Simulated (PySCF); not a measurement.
## Electronic structure of C₃H₆FNSi in real space

The calculation's input:

```
{"job": {"kind": "nmr", "xc": "PBE0", "basis": "pcSseg-1"}, "charge": 0, "multiplicity": 1}
C     -0.821369    -1.500246    -0.299208
C     -0.092068    -0.405485    -0.148483
C      1.350058    -0.428676    -0.222869
N      1.876232     0.711740    -0.284380
Si    -0.943844     1.261386    -0.030008
F     -2.499172     1.116108    -0.197049
H     -0.246792    -2.436105    -0.362537
H     -1.888881    -1.520666    -0.345447
H      1.707862    -1.412732    -0.423036
H      2.891494     0.726632    -0.565516
H     -0.738875     1.789955     1.253959
H     -0.610570     2.047845    -1.238120
```

Command:

```sh
OMP_NUM_THREADS=1 python probes_run.py task.json out
```

Geometry: GFN2-xTB, normal-mode sample at 300 K.

These are results of PBE0/pcSseg-1, SCF density, gas phase, non-relativistic in PySCF, not measurements.

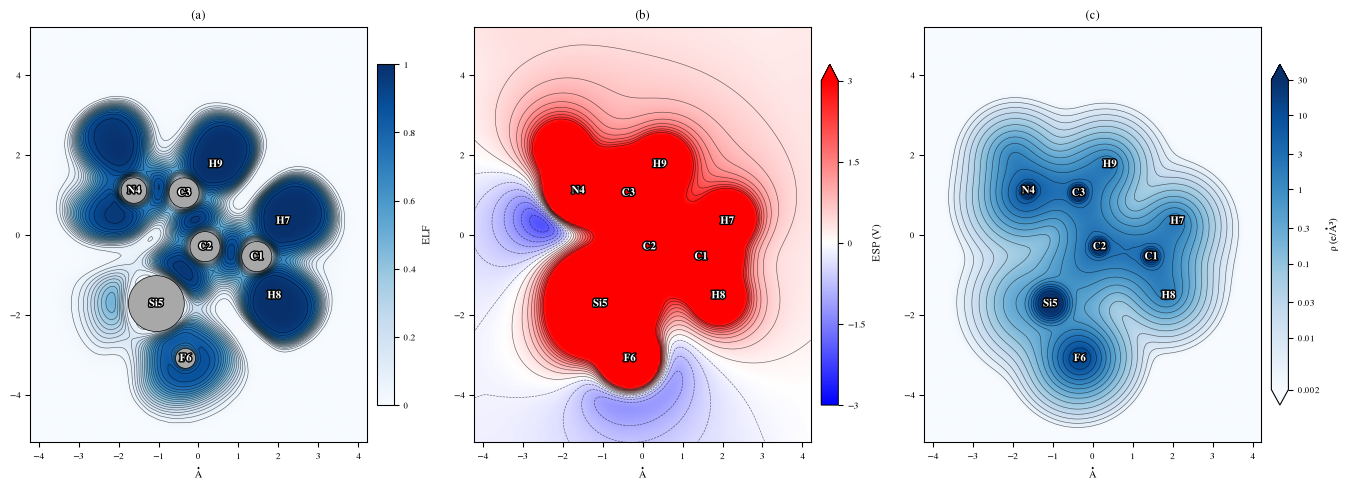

Figure 1. (a) ELF; (b) electrostatic potential; (c) total electron density on the plane of atoms C3, C2 and Si5. Grey discs cover the atomic cores in the ELF map.

**What do the fields say about this system?**

- The section cuts through C, N, Si, F and H sites.
- C–N (1.26 Å): ρ at the midpoint is about 2.9 e/Å³; the ELF peaks at about 0.90 between the atoms (a multiple bond).
- C–C (1.32 Å): ρ at the midpoint is about 2.3 e/Å³; the ELF peaks at about 0.95 between the atoms (a short, multiple covalent bond).
- Si–F (1.57 Å): the density is about 1.2 e/Å³ at the midpoint; the ELF peaks at about 0.85 in the valence shell of F, 0.6 Å from its nucleus, and is about 0.50 at the midpoint.
- C–Si (1.88 Å): the density is about 0.97 e/Å³ at the midpoint; the ELF peaks at about 1 between the atoms (a covalent bond).
- C–C (1.44 Å): ρ at the midpoint is about 1.9 e/Å³; the ELF peaks at about 0.95 between the atoms; localised, covalent bonding.
- The ELF also peaks beside F6 and N4, away from the bonds: lone-pair regions.
- In this plane, outside the dense part of the molecule, the potential is most negative (−2.0 V) near N4.

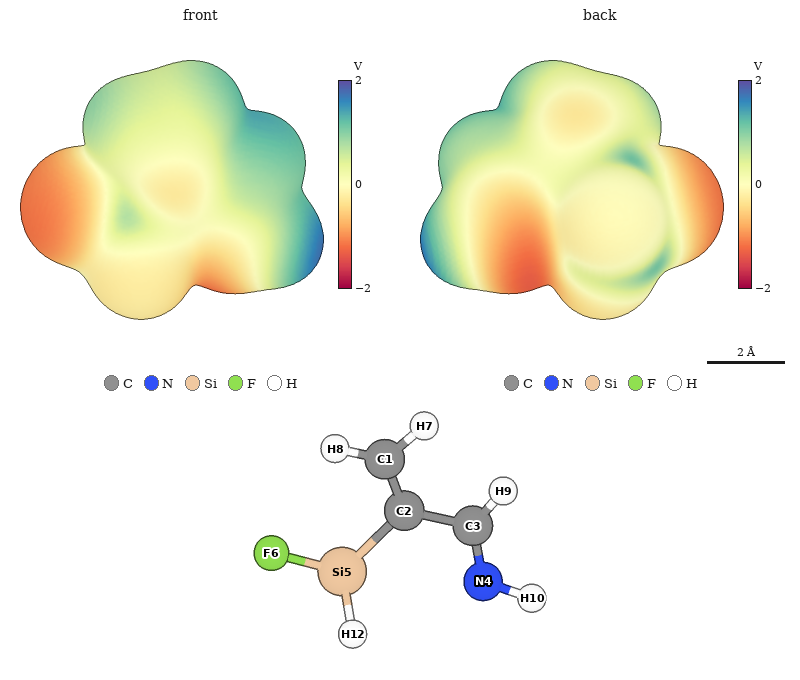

Figure 2. The molecular electrostatic potential painted on the density surface at 0.002 e/bohr³, seen from the front and from behind; the colour scale runs from red (negative) to blue (positive). The bare structure is drawn below in the same view.

**Where is the surface potential most negative and most positive?**

The most negative region (about −1.3 V, or −30 kcal/mol for a unit charge) lies over N4, the most positive (about +1.7 V, or +39 kcal/mol for a unit charge) over H10. N4 is a likely acceptor of a hydrogen bond.

Run time: the PBE0/pcSseg-1 NMR shielding run behind this (12 atoms in its input) took 31 s (wall time) on one thread of Arm Neoverse N1, with a peak memory of 0.68 GiB. The host was shared, so the time is rough.
